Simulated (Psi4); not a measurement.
## Energy and gradient calculation of NiF₂

The run: energy and gradient calculation of NiF₂, multiplicity 3. Method and program: B3LYP/6-31G*, UKS (Psi4 1.11).

The geometry comes from this level: GFN2-xTB.

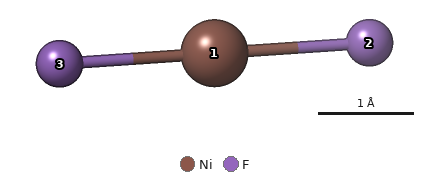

**Figure 1.** The structure as given in the input (ball-and-stick view, seen at a tilt; atoms are numbered from 1 in the order of the input). Sticks mark near contacts. Bond lengths as drawn: F–Ni 1.68 Å.

**Summary**

```tsv
quantity	value
outcome	converged
total energy	−1707.853536 hartree
basis functions	69
largest force	0.203 eV/Å
⟨S²⟩	2.005
dipole moment	0.00 D
hardware	1 thread of Intel Xeon (Granite Rapids), 128 GiB of memory available, shared host
wall time	9.9 s
peak memory	0.57 GiB
```

**The input (f2ni_ase.py)**
```python
import numpy as np
from ase.calculators.psi4 import Psi4
from ase import Atoms

a = Atoms(['Ni', 'F', 'F'], positions=[
    [-0.000240, -0.000140, -0.000300],
    [-0.016850, -0.020920, 1.676500],
    [0.017090, 0.021060, -1.676210],
])
calc = Psi4(atoms=a, method='b3lyp', basis='6-31G*', memory='1600MB', num_threads=1, charge=0, multiplicity=3, label='psi4-calc', reference='uks')
calc.psi4.set_options({'puream': False, 'e_convergence': 1e-09, 'd_convergence': 1e-08, 'scf_type': 'pk', 'dft_radial_points': 99, 'dft_spherical_points': 590, 'maxiter': 200})
a.calc = calc

forces = a.get_forces()
print(f'energy: {a.get_potential_energy():.6f} eV')
print('forces / eV A^-1')
print(np.round(forces, 5))
```

Command:
```bash
python f2ni_ase.py
```

**Log**
```
gradient() will perform analytic gradient computation.

   => Loading Basis Set <=

    Name: 6-31G*
    Role: ORBITAL
    Keyword: BASIS

         ---------------------------------------------------------
                                   SCF
                              UKS Reference
                        1 Threads,   1525 MiB Core
         ---------------------------------------------------------

  ==> Geometry <==

    Molecular point group: c1
    Full point group: C1

    Geometry (in Angstrom), charge = 0, multiplicity = 3:

       Center              X                  Y                   Z               Mass
    ------------   -----------------  -----------------  -----------------  -----------------
         NI          -0.000142588803    -0.000083176802    -0.000176255604    57.935342410000
         F           -0.016752588803    -0.020863176802     1.676623744396    18.998403162730
         F            0.017187411197     0.021116823198    -1.676086255604    18.998403162730

  Running in c1 symmetry.

  Rotational constants: A = 4097356.63217  B =      0.15784  C =      0.15784 [cm^-1]
  Rotational constants: A = 122835661606.22632  B =   4731.79061  C =   4731.79042 [MHz]
  Nuclear repulsion =  171.860767653778055

  Charge       = 0
  Multiplicity = 3
  Electrons    = 46
  Nalpha       = 24
  Nbeta        = 22

  ==> Algorithm <==

  SCF Algorithm Type is PK.
  DIIS enabled.
  MOM disabled.
  Fractional occupation disabled.
  Guess Type is SAD.
  Energy threshold   = 1.00e-09
  Density threshold  = 1.00e-08
  Integral threshold = 1.00e-12

  ==> Primary Basis <==

  Basis Set: 6-31G*
    Blend: 6-31G*
    Number of shells: 24
    Number of basis functions: 69
    Number of Cartesian functions: 69
    Spherical Harmonics?: false
    Max angular momentum: 3

  ==> DFT Potential <==

   => LibXC <=

    Version 7.1.2

   => Composite Functional: B3LYP <=

    B3LYP Hyb-GGA Exchange-Correlation Functional

    Deriv               =              1
    GGA                 =           TRUE
    Meta                =          FALSE

    Exchange Hybrid     =           TRUE
    MP2 Hybrid          =          FALSE

   => Exchange Functionals <=

    0.0800   Slater exchange
    0.7200         Becke 88

   => Exact (HF) Exchange <=

    0.2000               HF

   => Correlation Functionals <=

    0.1900   Vosko, Wilk & Nusair (VWN5_RPA)
    0.8100   Lee, Yang & Parr

   => LibXC Density Thresholds  <==

    XC_HYB_GGA_XC_B3LYP:  1.00E-15

   => Molecular Quadrature <=

    Radial Scheme          =       TREUTLER
    Pruning Scheme         =           NONE
    Nuclear Scheme         =       TREUTLER

    Blocking Scheme        =         OCTREE
    BS radius alpha        =              1
    Pruning alpha          =              1
    Radial Points          =             99
    Spherical Points       =            590
    Total Points           =         168880
    Total Blocks           =           1341
    Max Points             =            256
    Max Functions          =             68
    Weights Tolerance      =       1.00E-15

  ==> Integral Setup <==

  Using in-core PK algorithm.
   Calculation information:
      Number of atoms:                   3
      Number of AO shells:              24
      Number of primitives:             73
      Number of atomic orbitals:        69
      Number of basis functions:        69

      Integral cutoff                 1.00e-12
      Number of threads:                 1

  Performing in-core PK
  Using 5834640 doubles for integral storage.
  We computed 40516 shell quartets total.
  Whereas there are 45150 unique shell quartets.

  ==> DiskJK: Disk-Based J/K Matrices <==

    J tasked:                  Yes
    K tasked:                  Yes
    wK tasked:                  No
    Memory [MiB]:              877
    Schwarz Cutoff:          1E-12

  Cached 100.0% of DFT collocation blocks in 0.260 [GiB].

  Minimum eigenvalue in the overlap matrix is 1.3177313977E-03.
  Reciprocal condition number of the overlap matrix is 2.8381699174E-04.
    Using symmetric orthogonalization.

  ==> Pre-Iterations <==

  SCF Guess: Superposition of Atomic Densities via on-the-fly atomic UHF (no occupation information).

   -------------------------
    Irrep   Nso     Nmo
   -------------------------
     A         69      69
   -------------------------
    Total      69      69
   -------------------------

  ==> Iterations <==

                        Total Energy        Delta E     RMS |[F,P]|

   @UKS iter SAD: -1705.81226834691802   -1.70581e+03   0.00000e+00
   @UKS iter   1: -1703.12934915790083    2.68292e+00   6.11596e-02 ADIIS/DIIS
   @UKS iter   2: -1673.48819941357237    2.96411e+01   1.30595e-01 ADIIS
   @UKS iter   3: -1706.07331301805857   -3.25851e+01   4.13360e-02 ADIIS/DIIS
   @UKS iter   4: -1707.81505266798035   -1.74174e+00   5.22036e-03 ADIIS/DIIS
   @UKS iter   5: -1707.82454240159768   -9.48973e-03   4.46660e-03 ADIIS/DIIS
   @UKS iter   6: -1707.85016774382325   -2.56253e-02   1.46851e-03 ADIIS/DIIS
   @UKS iter   7: -1707.85345226757545   -3.28452e-03   1.30808e-04 ADIIS/DIIS
   @UKS iter   8: -1707.85351321633789   -6.09488e-05   1.28346e-04 ADIIS/DIIS
   @UKS iter   9: -1707.85352737813810   -1.41618e-05   7.93906e-05 DIIS
   @UKS iter  10: -1707.85353493644220   -7.55830e-06   2.33212e-05 DIIS
   @UKS iter  11: -1707.85353566720141   -7.30759e-07   1.98577e-06 DIIS
   @UKS iter  12: -1707.85353567225388   -5.05247e-09   2.56991e-07 DIIS
   @UKS iter  13: -1707.85353567236712   -1.13232e-10   3.96650e-08 DIIS
   @UKS iter  14: -1707.85353567236916   -2.04636e-12   5.66279e-09 DIIS
  Energy and wave function converged.

  ==> Post-Iterations <==

   Electrons on quadrature grid:
      Nalpha   =   23.9999996244 ; deviation = -3.756e-07
      Nbeta    =   21.9999996726 ; deviation = -3.274e-07
      Ntotal   =   45.9999992970 ; deviation = -7.030e-07

   @Spin Contamination Metric:   5.198453535E-03
   @S^2 Expected:                2.000000000E+00
   @S^2 Observed:                2.005198454E+00
   @S   Expected:                1.000000000E+00
   @S   Observed:                1.000000000E+00

    Orbital Energies [Eh]
    ---------------------

    Alpha Occupied:

       1A   -299.960027     2A    -35.939578     3A    -31.387679
       4A    -31.350474     5A    -31.350474     6A    -24.672268
       7A    -24.672065     8A     -4.178206     9A     -2.817742
      10A     -2.739965    11A     -2.739965    12A     -1.144221
      13A     -1.131063    14A     -0.509373    15A     -0.483384
      16A     -0.483384    17A     -0.415239    18A     -0.403670
      19A     -0.403670    20A     -0.372190    21A     -0.372190
      22A     -0.347241    23A     -0.347241    24A     -0.331990

    Alpha Virtual:

      25A     -0.032123    26A      0.008635    27A      0.008635
      28A      0.066281    29A      0.181092    30A      0.189024
      31A      0.189024    32A      0.375072    33A      0.993086
      34A      1.114838    35A      1.133048    36A      1.133048
      37A      1.166155    38A      1.262621    39A      1.262621
      40A      1.268811    41A      1.311463    42A      1.311463
      43A      1.470079    44A      1.532203    45A      1.532203
      46A      1.681430    47A      1.681430    48A      1.711990
      49A      1.711990    50A      1.791400    51A      1.791400
      52A      1.883327    53A      1.883778    54A      1.905315
      55A      1.905315    56A      2.279675    57A      2.279675
      58A      2.332708    59A      2.332708    60A      2.356890
      61A      2.376572    62A      2.376576    63A      2.862973
      64A      2.862974    65A      3.486074    66A      3.562191
      67A      3.689397    68A      4.382619    69A     32.467510

    Beta Occupied:

       1A   -299.959494     2A    -35.895626     3A    -31.338840
       4A    -31.320803     5A    -31.320803     6A    -24.666586
       7A    -24.666393     8A     -4.080572     9A     -2.678206
      10A     -2.655682    11A     -2.655682    12A     -1.131304
      13A     -1.117374    14A     -0.491854    15A     -0.408722
      16A     -0.399320    17A     -0.399320    18A     -0.383067
      19A     -0.383067    20A     -0.322678    21A     -0.322678
      22A     -0.304653

    Beta Virtual:

      23A     -0.130022    24A     -0.130022    25A     -0.024050
      26A      0.010929    27A      0.010929    28A      0.067296
      29A      0.188070    30A      0.192628    31A      0.192629
      32A      0.380525    33A      1.013748    34A      1.118854
      35A      1.156399    36A      1.156399    37A      1.190328
      38A      1.275464    39A      1.275478    40A      1.275478
      41A      1.329074    42A      1.329074    43A      1.472229
      44A      1.572083    45A      1.572083    46A      1.702233
      47A      1.702233    48A      1.717991    49A      1.717991
      50A      1.802165    51A      1.802165    52A      1.886216
      53A      1.893188    54A      1.917460    55A      1.917460
      56A      2.288516    57A      2.288516    58A      2.375532
      59A      2.375532    60A      2.378934    61A      2.420358
      62A      2.420360    63A      2.892556    64A      2.892557
      65A      3.505758    66A      3.580507    67A      3.695863
      68A      4.387721    69A     32.516552

    Final Occupation by Irrep:
              A
    DOCC [    22 ]
    SOCC [     2 ]
    NA   [    24 ]
    NB   [    22 ]

  @UKS Final Energy: -1707.85353567236916

   => Energetics <=

    Nuclear Repulsion Energy =            171.8607676537780549
    One-Electron Energy =               -2715.9723474440743303
    Two-Electron Energy =                 904.0988068797545338
    DFT Exchange-Correlation Energy =     -67.8407627618274773
    Empirical Dispersion Energy =           0.0000000000000000
    VV10 Nonlocal Energy =                  0.0000000000000000
    Total Energy =                      -1707.8535356723691621

  UHF NO Occupations:
  HONO-2 :   22  A 1.9983821
  HONO-1 :   23  A 1.0000000
  HONO-0 :   24  A 1.0000000
  LUNO+0 :   25  A 0.0016179
  LUNO+1 :   26  A 0.0001837
  LUNO+2 :   27  A 0.0001837
  LUNO+3 :   28  A 0.0001825

Computation Completed

Properties will be evaluated at   0.000000,   0.000000,   0.000000 [a0]

Properties computed using the SCF density matrix

 Multipole Moments:

 ------------------------------------------------------------------------------------
     Multipole            Electronic (a.u.)      Nuclear  (a.u.)        Total (a.u.)
 ------------------------------------------------------------------------------------

 L = 1.  Multiply by 2.5417464519 to convert [e a0] to [Debye]
 Dipole X            :         -0.0003469           -0.0001494           -0.0004963
 Dipole Y            :         -0.0001966           -0.0000872           -0.0002837
 Dipole Z            :         -0.0013154           -0.0001847           -0.0015002
 Magnitude           :                                                    0.0016054

 ------------------------------------------------------------------------------------

	total time  =          7 seconds =       0.12 minutes

         ------------------------------------------------------------
                                   SCF GRAD
         ------------------------------------------------------------

  ==> Geometry <==

    Molecular point group: c1
    Full point group: C1

    Geometry (in Angstrom), charge = 0, multiplicity = 3:

       Center              X                  Y                   Z               Mass
    ------------   -----------------  -----------------  -----------------  -----------------
         NI          -0.000142588803    -0.000083176802    -0.000176255604    57.935342410000
         F           -0.016752588803    -0.020863176802     1.676623744396    18.998403162730
         F            0.017187411197     0.021116823198    -1.676086255604    18.998403162730

  Nuclear repulsion =  171.860767653778055

  ==> Basis Set <==

  Basis Set: 6-31G*
    Blend: 6-31G*
    Number of shells: 24
    Number of basis functions: 69
    Number of Cartesian functions: 69
    Spherical Harmonics?: false
    Max angular momentum: 3

  ==> DirectJKGrad: Integral-Direct SCF Gradients <==

    Gradient:                    1
    J tasked:                  Yes
    K tasked:                  Yes
    wK tasked:                  No
    Integrals threads:           1
    Schwarz Cutoff:          1E-12

  ==> DFT Potential <==

   => LibXC <=

    Version 7.1.2

   => Composite Functional: B3LYP <=

    B3LYP Hyb-GGA Exchange-Correlation Functional

    Deriv               =              1
    GGA                 =           TRUE
    Meta                =          FALSE

    Exchange Hybrid     =           TRUE
    MP2 Hybrid          =          FALSE

   => Exchange Functionals <=

    0.0800   Slater exchange
    0.7200         Becke 88

   => Exact (HF) Exchange <=

    0.2000               HF

   => Correlation Functionals <=

    0.1900   Vosko, Wilk & Nusair (VWN5_RPA)
    0.8100   Lee, Yang & Parr

   => LibXC Density Thresholds  <==

    XC_HYB_GGA_XC_B3LYP:  1.00E-15

   => Molecular Quadrature <=

    Radial Scheme          =       TREUTLER
    Pruning Scheme         =           NONE
    Nuclear Scheme         =       TREUTLER

    Blocking Scheme        =         OCTREE
    BS radius alpha        =              1
    Pruning alpha          =              1
    Radial Points          =             99
    Spherical Points       =            590
    Total Points           =         168880
    Total Blocks           =           1341
    Max Points             =            256
    Max Functions          =             68
    Weights Tolerance      =       1.00E-15

  -Total Gradient:
     Atom            X                  Y                   Z
    ------   -----------------  -----------------  -----------------
       1        0.000000271733     0.000003942857    -0.000578822143
       2        0.000036942833     0.000043882512    -0.003372080968
       3       -0.000037346244    -0.000047902184     0.003950740694

	total time  =          2 seconds =       0.03 minutes
```

**Standard output**
```
energy: -46473.061832 eV
forces / eV A^-1
[[-1.0000e-05 -2.0000e-04  2.9760e-02]
 [-1.9000e-03 -2.2600e-03  1.7340e-01]
 [ 1.9200e-03  2.4600e-03 -2.0316e-01]]
```
